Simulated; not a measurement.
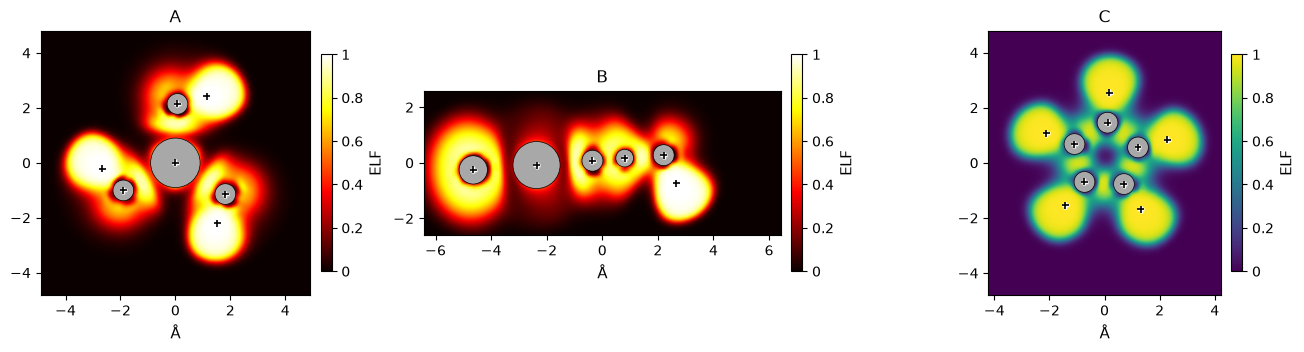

The ELF of 3 systems, each on a plane through atoms (crosses mark nuclei in the plane; grey discs cover the cores).

Computed with RKS PBE0-D4/def2-TZVP.

System 1: C2H3AgClN, the plane of atoms N3, C4 and H7. Geometry: PBE0-D4/def2-SVP; core potentials replace the inner electrons of Ag.

```
atom    x (Å)    y (Å)    z (Å)
  Ag  -0.0077   0.0133  -2.7970
   C  -0.0034   0.0039  -0.7798
   N   0.0035  -0.0030   0.3828
   C   0.0042  -0.0083   1.7903
   H   0.2883   0.9853   2.1649
   H   0.7241  -0.7529   2.1584
   H  -0.9993  -0.2614   2.1608
  Cl  -0.0099   0.0231  -5.0804
```

System 2: C3H9Cl2Ta, the plane of atoms C8, Ta1 and C12. Geometry: PBE0-D4/def2-SVP; core potentials replace the inner electrons of Ta.

```csv
atom,x (Å),y (Å),z (Å)
Ta,0.0007,0.0005,0.0111
Cl,0.0165,0.0108,2.3484
Cl,-0.0180,-0.0095,-2.3269
C,2.1450,0.0333,-0.0161
H,2.4710,-1.0231,-0.0767
H,2.5718,0.4722,0.8987
H,2.5424,0.5633,-0.8956
C,-1.1018,1.8403,-0.0055
H,-1.7989,1.8981,-0.8560
H,-0.3551,2.6497,-0.1203
H,-1.6533,2.0112,0.9315
C,-1.0424,-1.8736,0.0246
H,-2.1219,-1.6281,0.0443
H,-0.8119,-2.4749,0.9177
H,-0.8440,-2.4700,-0.8791
```

System 3: C10H10Br2Hf (HfCp2Br2), the plane of atoms C14, C13 and H18. Geometry: PBE-D4/def2-SVP; core potentials replace the inner electrons of Hf.

```yaml
atoms:
  - { symbol: Hf, position_ang: [0.6900, 0.0092, 0.0028] }
  - { symbol: C, position_ang: [-1.3552, 0.1833, 1.4722] }
  - { symbol: C, position_ang: [-0.4572, 1.1911, 1.9239] }
  - { symbol: C, position_ang: [0.6764, 0.5406, 2.5074] }
  - { symbol: C, position_ang: [0.4825, -0.8605, 2.4026] }
  - { symbol: C, position_ang: [-0.7626, -1.0893, 1.7386] }
  - { symbol: H, position_ang: [-2.3330, 0.3540, 1.0074] }
  - { symbol: H, position_ang: [-0.6056, 2.2753, 1.8459] }
  - { symbol: H, position_ang: [1.5556, 1.0401, 2.9301] }
  - { symbol: H, position_ang: [1.1844, -1.6334, 2.7341] }
  - { symbol: H, position_ang: [-1.1977, -2.0699, 1.5076] }
  - { symbol: C, position_ang: [-1.1841, -0.6403, -1.5436] }
  - { symbol: C, position_ang: [-0.0107, -1.1805, -2.1377] }
  - { symbol: C, position_ang: [0.8202, -0.0938, -2.5464] }
  - { symbol: C, position_ang: [0.1451, 1.1196, -2.2307] }
  - { symbol: C, position_ang: [-1.0847, 0.7898, -1.5933] }
  - { symbol: H, position_ang: [-2.0245, -1.2179, -1.1399] }
  - { symbol: H, position_ang: [0.2303, -2.2449, -2.2378] }
  - { symbol: H, position_ang: [1.8137, -0.1791, -3.0027] }
  - { symbol: H, position_ang: [0.5240, 2.1314, -2.4120] }
  - { symbol: H, position_ang: [-1.8358, 1.5062, -1.2388] }
  - { symbol: Br, position_ang: [2.3342, 2.0002, 0.0274] }
  - { symbol: Br, position_ang: [2.3949, -1.9311, -0.0172] }
```

Which map belongs to which system?

Answer. Panel A is system 2, C3H9Cl2Ta: the plane holds Ta, C and H. C–Ta (2.14 Å): the ELF peaks at about 0.90 in the valence shell of C, 0.6 Å from its nucleus, and is about 0.55 at the midpoint. Panel B is system 1, C2H3AgClN: the plane holds Ag, C, N, H and Cl. C–N (1.16 Å): the ELF peaks at about 0.85 between the atoms (a multiple bond). Panel C is system 3, C10H10Br2Hf: the plane holds C and H. C–C (1.42 Å): the ELF peaks at about 0.95 between the atoms: a covalent bond.

Time and hardware: 3 timed runs behind this (PBE0-D4/def2-TZVP single point; inputs of 8 to 23 atoms) needed 2.4 to 55 s of wall time each, on 4 threads of Arm Neoverse V1 or Arm Neoverse V2. Launch command of the longest: `dft run in.yaml --threads 4 --pin off --events-out ev --progress --plain --max-ram 6963MiB`. The hosts were shared, and the program was a development build.
